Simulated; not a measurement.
## Sn on Ir(111), fcc start, 2x2 cell: work function, bands and core levels

Wanted: core-level shifts and unfolded surface bands for Sn on Ir(111), fcc start, 2x2 cell.

Calculated with an electronic-structure code; DFT, PBE, plane-wave PAW, scalar-relativistic; PAW set soft_1, in the first sound run; inputs show where later runs differ.

**1. The starting structure**

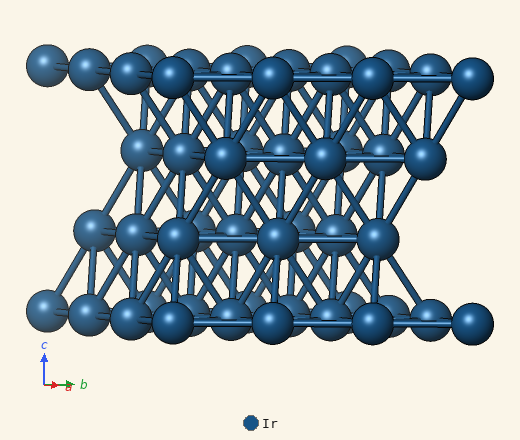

Start, viewed from the side, with the c axis up; iridium blue. 3×3×1 cells are drawn. Some periodic images of atoms are drawn too.

The cell holds 4 atoms: 4 Ir. Cell: a = 2.737 Å, b = 2.737 Å, c = 21.703 Å, α = 90.0°, β = 90.0°, γ = 60.0°. It derives from Ir. Vacuum lies along c.

**2. The clean face**

The clean face is the reference for what the added atoms change.

Contents of input.yaml:

```yaml
crystal:
  lattice:
    - [2.7365032432, 0.0, 0.0]
    - [1.3682516216, 2.3698813261, 0.0]
    - [0.0, 0.0, 21.7030366253]
  atoms:
    - { symbol: Ir, position: [0.0, 0.0, 0.654426239] }
    - { symbol: Ir, position: [0.666666667, 0.666666667, 0.551475413] }
    - { symbol: Ir, position: [0.333333333, 0.333333333, 0.448524587] }
    - { symbol: Ir, position: [0.0, 0.0, 0.345573761] }
kpoints:
  mp_grid: { grid: [18, 18, 1] }
scf:
  occupations: { method: fermi_dirac, width: 0.05 }
  n_extra_bands: 12
hamiltonian:
  xc: pbe
  pseudopotentials: { kind: paw, paw: { folder: soft_1 } }
output:
  forces: true
  write_potential: true
  volumetric_format: []
  dos:
    projected: true
    de: 0.05
    e_range: [-30, 12]
    method: { smearing: { sigma: 0.1, scheme: gaussian } }
efield:
  axis: 3
  dipole_correction: true
relax:
  f_tol: 0.03
  max_steps: 50
  constraints: [{ sites: [2, 3] }]
```

Launch:

```
> dft run input.yaml --threads 8 --pin off --max-ram 40960MiB --backend cuda --events-out ev --progress --plain --runs-dir out
```

Numbers of over 12 decimals in the logs are rounded to 6 here.

Log:

```text
The last accepted step is kept in <dir> (removed where the run ends without a failure and the disk answers)
scf.n_extra_bands = 12 over 34 filled bands (N_el = 68.0): the run solves 46 bands
Engine: dft, aarch64-unknown-linux-gnu
Pseudopotentials: kind: paw
Pseudopotential: Ir, paw, valence charge 17, recommended cutoff 420 eV (normal), soft_1/Ir.paw
Functional definition: PBE
  parameter kappa = 0.804
  parameter beta = 0.066725
  exchange = pbe_x(kappa = kappa, mu = beta*pi^2/3)
  correlation = pbe_c(beta = beta)
[...]
Crystal: 4 atoms, lattice volume = 140.748 Å³
Basis set: ecut = 420 eV, 2743 PW (Γ), exchange–correlation on 40×40×300 points (8 copies of the dense FFT grid, shifted against one another)
Bands: 46, of which v1, the nominal top of the filled ones, is band 34 counted from 1 (33 counted from 0)
Symmetry: 6 space group operations
k-points: 37 of 324 (time reversal used)
Non-local potential: Ir, projectors of the file, l = 0: 3, l = 1: 2, l = 2: 2, l = 3: 1
PAW form: soft (Blöchl's): semilocal exchange-correlation on the pseudo side does not see the compensation charge
PAW one-centre angular grid: Ir, 590 points (default); XC on 64 Gauss nodes
Initial density: superposition of atomic densities (neutral atoms: chi_scale 0, normalization atom)
Initial wavefunctions: pseudopotential atomic-orbital guess
[...]
Functional: x = pbe(κ = 0.804, μ = 0.219515), c = pbe(β = 0.066725)
iter 1 solved again at ethr=2.62e-3 eV; its pass at ethr=3.10e-3 eV (dr2=1.78e0 eV) is discarded
SCF iter   1: F=—  HF=-47745.945441 eV  |F-HF|=—  |Δ(HF+E_count)|=         —  Δρ=3.22e-2  dr2=1.79e0  ethr=2.62e-3  p=0.000 e·Å  D=3.33e-13 V/Å  ΔV_dip=-0.00 eV  dr2_dipole=2.85e-9  V_vac-E_F(+/−)=6.54/6.54 eV  ⟨swp⟩=2.0  Hψ=10442  notcnv=0
efield: sawtooth ramp at fractional position 0.9500 (placed from the atoms, in the widest stretch of the axis that holds none; the zero of the levels goes with the place), width 0.1000; the density the first Hamiltonian is built on has a dipole p = 0.000 e·Å; the dipole correction subtracts the counter field D = 3.33e-13 V/Å, which shifts the + side's vacuum level by -0.00 eV against the − side's; the planar-averaged density in the ramp window peaks in size at 8.8e-7 e/Å³
preconditioner: auto → LDOS  [metal: Δε(μ)=0.026 eV  Ē_g=8.991 eV  σ=0.050 eV  W_gap=0.13  n_scr=16 (ndim 8)  ℏωp=18.8 eV  f_vac=0.521  D(μ)=4.60/eV (n_scr^D=16)  β→1.0]
SCF iter   2: F=—  HF=-47746.014539 eV  |F-HF|=—  |Δ(HF+E_count)|=   6.91e-2  Δρ=2.68e-2  dr2=1.91e0  ethr=2.62e-3  p=-0.000 e·Å  D=-2.75e-5 V/Å  ΔV_dip=0.00 eV  dr2_dipole=2.10e-8  V_vac-E_F(+/−)=5.19/5.19 eV  ⟨swp⟩=3.7  Hψ=4745  notcnv=0  defer=77
[...]
SCF iter   7: F=-47745.500454 eV  HF=-47745.500454 eV  |F-HF|=5.82e-8  |Δ(HF+E_count)|=   4.33e-5  Δρ=4.25e-5  dr2=4.79e-6  ethr=3.31e-8  p=0.000 e·Å  D=2.45e-7 V/Å  ΔV_dip=-0.00 eV  dr2_dipole=9.85e-12  V_vac-E_F(+/−)=5.51/5.51 eV  ⟨swp⟩=20.8  Hψ=18362  notcnv=0
SCF 1 converged in 7 iterations: F = -47745.500454 eV  dr2 = 4.79e-6
  greatest PAW one-centre occupation: 1.000 electrons in one spin orbital (limit 2), on the Ir atom at site 2 (counted from 0), in its partial waves of l = 0
relax step   1: F+E_penalty+E_count = -47745.50045448 eV  Δ(F+E_penalty+E_count) = +0.000e0 eV  max|allowed force component| = 4.423e-1 eV/Å  Δτ_max = 0.0000 Å  (7 SCF iters, dr2 threshold 2.25e-5 eV, accepted)
[...]
iter 1 solved again at ethr=2.08e-3 eV; its pass at ethr=3.10e-3 eV (dr2=1.41e0 eV) is discarded
SCF iter   1: F=—  HF=-47745.498567 eV  |F-HF|=—  |Δ(HF+E_count)|=         —  Δρ=1.20e-2  dr2=1.40e0  ethr=2.08e-3  p=0.000 e·Å  D=2.92e-7 V/Å  ΔV_dip=-0.00 eV  dr2_dipole=6.69e-1  V_vac-E_F(+/−)=5.49/5.49 eV  ⟨swp⟩=1.2  Hψ=6968  notcnv=0  defer=42
efield: sawtooth ramp at fractional position 0.9500 (handed on by an earlier solve), width 0.1000; the density the first Hamiltonian is built on has a dipole p = 0.000 e·Å; the dipole correction subtracts the counter field D = 2.92e-7 V/Å, which shifts the + side's vacuum level by -0.00 eV against the − side's; the planar-averaged density in the ramp window peaks in size at 4.8e-6 e/Å³
[...]
SCF 2 converged in 6 iterations: F = -47745.469826 eV  dr2 = 9.12e-6
[...]
relax step   2: F+E_penalty+E_count = -47745.46982553 eV  Δ(F+E_penalty+E_count) = +3.063e-2 eV  max|allowed force component| = 9.028e-1 eV/Å  Δτ_max = 0.1948 Å  (6 SCF iters, dr2 threshold 1.22e-5 eV, rejected (line search))
[...]
SCF 3 converged in 8 iterations: F = -47745.516867 eV  dr2 = 3.88e-8
relax step   3: F+E_penalty+E_count = -47745.51686712 eV  Δ(F+E_penalty+E_count) = -1.641e-2 eV  max|allowed force component| = 4.643e-2 eV/Å  Δτ_max = 0.0817 Å  (8 SCF iters, accepted)
[...]
SCF 4 converged in 5 iterations: F = -47745.516983 eV  dr2 = 7.53e-8
relax step   4: F+E_penalty+E_count = -47745.51698335 eV  Δ(F+E_penalty+E_count) = -1.162e-4 eV  max|allowed force component| = 5.029e-3 eV/Å  Δτ_max = 0.0059 Å  (5 SCF iters, accepted)
[...]
SCF converged after 5 iterations
Free energy (F): -47745.516983 eV
Harris-Foulkes:  -47745.516983 eV  (|F-HF|=1.72e-8)
Internal energy: -47745.480452 eV  (E = F + TS)
E sigma→0 (E₀):  -47745.498718 eV
Entropy (-TS):   -0.036532 eV (-9.133 meV/atom)
Fermi energy:    7.055951 eV
Dipole field:    D = 0.001014 V/Å  (p = 0.000789 e·Å, saw-weighted, corrected)
Work function:   Φ+ = 5.4822 eV   Φ− = 5.5042 eV
Levels:          The Fermi level and band energies are counted from a zero that moves with the ramp; work functions are not
--- Per-component energies (eV) ---
  E_band       = -1579.831517
  E_kinetic    = 2152.587361
  E_local      = -88832.108194  (includes V_loc(G=0)·N_el)
  E_nonlocal   = 759.738038
  E_hartree    = 43241.618977
  E_xc         = -917.114173
  E_vxc        = -1021.445909  (∫ρ·V_xc dr)
  E_paw        = -37060.313896  (= ΣΔE_a)
  E_vpaw       = -1121.837508  (= ΣTr[D̂ρ^β])
  E_aug_tail   = 0.001425  (compensation charges beyond the density's cutoff)
  E_efield     = 0.000000  (sawtooth field / dipole correction)
  E_vefield    = 0.001938  (∫n·V_field dr)
  E_ewald      = 32910.110010
  E_smearing   = -0.036532  (= −TS)
  E_closure    = 0.000000  (closes the sum)
  Σ components = -47745.516983   (vs F -47745.516983, Δ=0.00e0)
--- Forces (eV/Å), atoms counted from 1 ---
  atom   1  Ir    -0.00000000     0.00000000     0.00239168
  atom   2  Ir    -0.00000000     0.00000000    -0.00502946
  atom   3  Ir    -0.00000000     0.00000000    -0.36962303
  atom   4  Ir     0.00000000    -0.00000000     0.37224675
  max |Σ_I F_I| component: 1.41e-5 eV/Å
--- Band table (eV; the first three rows and the last of 37) ---
  k-point 0: bands = [... 30 lower, 4.2232, 5.8535, 5.8535, 6.2097, 6.2097, 6.3953, 7.1369, 7.1369, ... 8 higher]
  k-point 1: bands = [... 30 lower, 4.3113, 5.7359, 5.7649, 6.0119, 6.2469, 6.3251, 6.7263, 7.1360, ... 8 higher]
  k-point 2: bands = [... 30 lower, 4.5674, 5.4788, 5.5355, 5.6234, 6.0069, 6.2816, 6.7583, 7.1348, ... 8 higher]
  k-point 36: bands = [... 30 lower, 5.7504, 5.7985, 6.8732, 7.3539, 7.4629, 7.4671, 12.4661, 12.5735, ... 8 higher]
--- Relaxed structure (4 steps of the walk, 3 accepted, 0 SCFs on fresh bases) ---
  F+E_penalty+E_count = -47745.51698335 eV   max|allowed force component| = 5.029e-3 eV/Å
  atoms:
    - { symbol: Ir, position: [0, 0, 0.650933] }
    - { symbol: Ir, position: [0.666667, 0.666667, 0.549789] }
    - { symbol: Ir, position: [0.333333, 0.333333, 0.448525] }
    - { symbol: Ir, position: [0.0, 0.0, 0.345574] }
```

Wall time 4.2 s (1 × NVIDIA GB200 with 8 threads of Arm Neoverse V2, shared host); peak memory 1.3 GiB.

Step by step:

```csv
step,energy less that of the first step (eV),largest force component (eV/Å)
1,0.0000,0.4423
2,0.0306,0.9028
3,-0.0164,0.0464
4,-0.0165,0.0050
```

Relaxation step 2 was tried and not accepted.

Forces are held to the 6 operations that the run works with; a distortion that breaks them can't arise in this run.

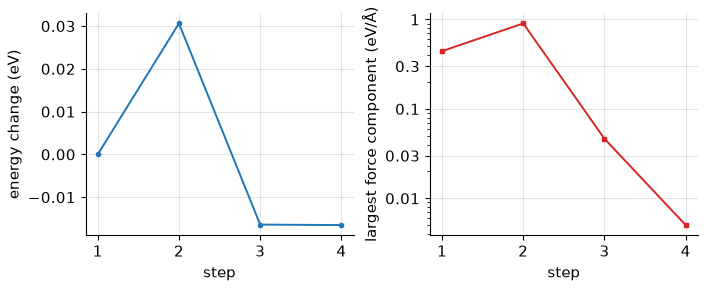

Energy and largest force along the relaxation.

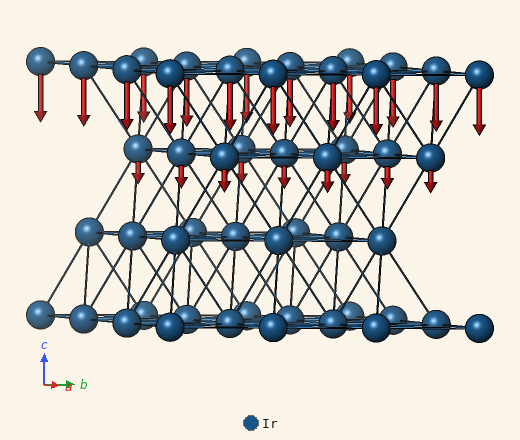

Displacements in the relaxation, exaggerated; the longest in the cell stands for 0.08 Å. 3×3×1 cells are drawn. Some periodic images of atoms are drawn too.

The atoms that moved most (Å):

```csv
atom,dx,dy,dz,length
Ir1,0.000,0.000,-0.076,0.076
Ir2,0.000,0.000,-0.037,0.037
```

Final coordinates:

```cif
data_structure
_symmetry_space_group_name_H-M 'P 1'
_symmetry_Int_Tables_number 1
_cell_length_a 2.7365
_cell_length_b 2.7365
_cell_length_c 21.7030
_cell_angle_alpha 90.000
_cell_angle_beta 90.000
_cell_angle_gamma 60.000
_cell_volume 140.75
loop_
_atom_site_label
_atom_site_type_symbol
_atom_site_fract_x
_atom_site_fract_y
_atom_site_fract_z
_atom_site_occupancy
Ir1 Ir 0.00000 0.00000 0.65093 1
Ir2 Ir 0.66667 0.66667 0.54979 1
Ir3 Ir 0.33333 0.33333 0.44852 1
Ir4 Ir 0.00000 0.00000 0.34557 1
```

Numbers from this step:

```yaml
free_energy: -47745.5170 eV
energy_at_zero_smearing: -47745.4987 eV
smearing_term_ts: 0.03653 eV
fermi_energy: 7.056 eV
symmetry_operations: 6
zero_of_energy: Fermi level
share_of_occupied_states_in_no_projected_shell: 0.0215 of the occupied states in the window
dos_at_the_fermi_level: 4.482 states/eV/cell
work_function_upper_face: 5.482 eV
work_function_lower_face: 5.505 eV
```

This run's widths, added to any smearing of the DOS itself: Gaussian 0.3 eV, Lorentzian 0.1 eV plus 0.05 an eV of depth. Intensity against binding energy, zero at the Fermi level; values in % of the maximum within 13 eV:

```csv
binding energy (eV),21.2 eV,40.8 eV,1486.7 eV,2150 eV,5950 eV
-1,1.74,1.73,1.75,1.75,1.76
0,29.6,29.7,29.7,29.7,29.8
1,80.8,81.2,80.8,80.8,81.1
2,83.8,83.3,84.0,84.0,84.2
3,98.5,99.9,98.0,97.9,98.0
4,74.3,72.1,74.8,74.8,75.0
5,62.6,60.1,63.1,63.1,63.3
6,55.4,52.0,56.8,56.9,58.2
7,33.8,30.6,35.7,35.9,38.0
8,7.37,6.69,8.45,8.62,10.2
9,2.21,2.01,2.81,2.90,3.80
10,1.08,0.983,1.42,1.48,2.00
11,0.651,0.610,0.724,0.736,0.840
12,-,0.430,0.484,0.489,0.528
```

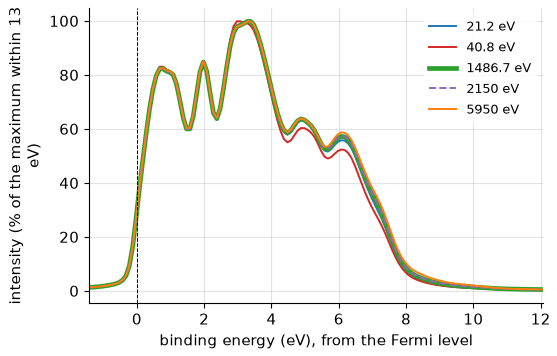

Intensity against binding energy.

The planar mean, electrostatic potential oscillates, so the rows of the table below give means over windows of 2 Å about each position, cut where the curve ends. Its maxima inside the range that stand out by 2 % of the span (Å: eV): 8.5: -1.65, 10.9: -2.15, 13.0: -1.93. Its minima: 7.5: -24.8, 9.7: -25.2, 11.9: -25.1, 14.2: -24.7.

From the Fermi level. Table of planar mean, electrostatic potential by z; means over each step:

```csv
z (Å),"planar mean, electrostatic potential (eV)"
0,5.50
2,5.50
4,5.49
6,1.46
8,-13.3
10,-14.7
12,-15.0
14,-14.3
16,4.04
18,5.48
20,5.48
```

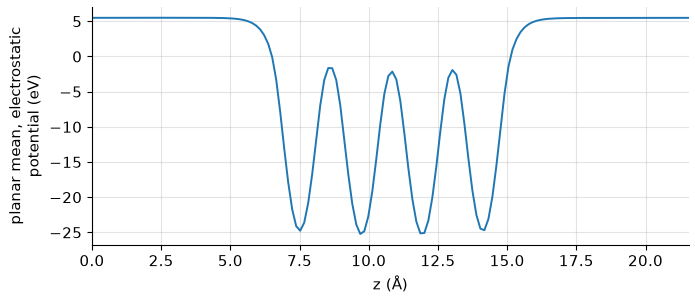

Planar mean, electrostatic potential, plotted against z.

Recipe: projected DOS times atomic cross section and asymmetry factor (unpolarised light, 60° from the beam), occupied states only, Fermi edge at 300 K, a Lorentzian width of 0.1 eV growing by 0.05 eV per eV of binding energy, and a resolution of 0.3 eV. Each atom is damped by exp[−depth/(λ cos θ)], θ = 45° from the normal, λ from the universal curve. Curves are cut 10 eV under the photon energy, above any shell that the free atom's threshold puts out of reach, or at the lower edge of the window: 11.2 eV at 21.2 eV, 12.1 eV at 40.8 eV, 12.1 eV at 1486.7 eV, 12.1 eV at 2150 eV and 12.1 eV at 5950 eV. Matrix elements of the solid and inelastic losses aren't modelled, nor non-dipole terms, which matter above 3 keV.

Share of each shell in the spectrum's area (%), by photon energy:

```csv
shell,21.2 eV,40.8 eV,1486.7 eV,2150 eV,5950 eV
Ir 6s,0.2,0.1,1.7,2.0,4.2
Ir 5d,99.6,99.9,98.1,97.9,95.5
```

At the Fermi level the DOS is 4.48 states/eV a cell, and on the broadened curves Ir 5d holds 94 % of the total there.

(Part 1 of 4 ends here.)

[Logs are printed without paths, hosts, clocks, repeated set-up lines and the standing remarks that a program may print on its own settings, such as how far it seeks lower states.]

[Hosts, paths, dates, database ids (printed as entryN), source tags and the programs' standing remarks are cut or masked in the printed files.]

[Maps of the electrostatic potential energy from the program leave out the sawtooth potential of an applied field or a dipole correction, so their vacuum need not be flat; work functions include it.]
